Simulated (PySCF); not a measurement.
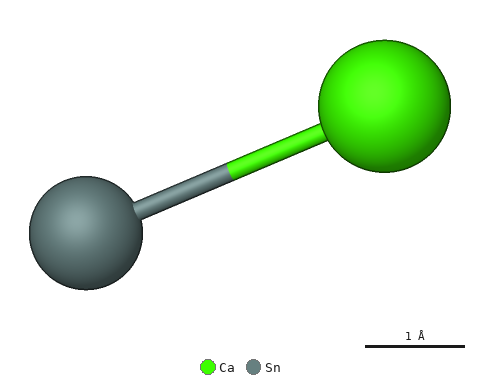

A diatomic species, drawn at its SCS-MP2/STO-3G (ROHF) bond length. Charge +1, doublet. Singly occupied orbitals: π↑. Program: PySCF 2.14.0; non-relativistic.

Give the equilibrium distance, the harmonic wavenumber and the dissociation energy to ground-configuration atoms with BHandHLYP/STO-3G (UKS); BLYP/STO-3G (UKS); CCSD/STO-3G (ROHF); MP2/STO-3G (ROHF); PBE0/STO-3G (UKS); SCS-MP2/STO-3G (ROHF); r2SCAN/STO-3G (UKS).

The species is CaSn(+).

| level | r_e (Å) | ω_e (cm⁻¹) | D_e (eV) |
| --- | --- | --- | --- |
| BHandHLYP/STO-3G (UKS) | 3.303 | 174 | 2.94 |
| BLYP/STO-3G (UKS) | 3.289 | 168 | 3.34 |
| CCSD/STO-3G (ROHF) | 3.338 | 177 | 3.04 |
| MP2/STO-3G (ROHF) | 3.350 | 172 | 2.67 |
| PBE0/STO-3G (UKS) | 3.268 | 180 | 3.08 |
| SCS-MP2/STO-3G (ROHF) | 3.361 | 170 | 2.75 |
| r2SCAN/STO-3G (UKS) | 3.268 | 182 | 2.88 |
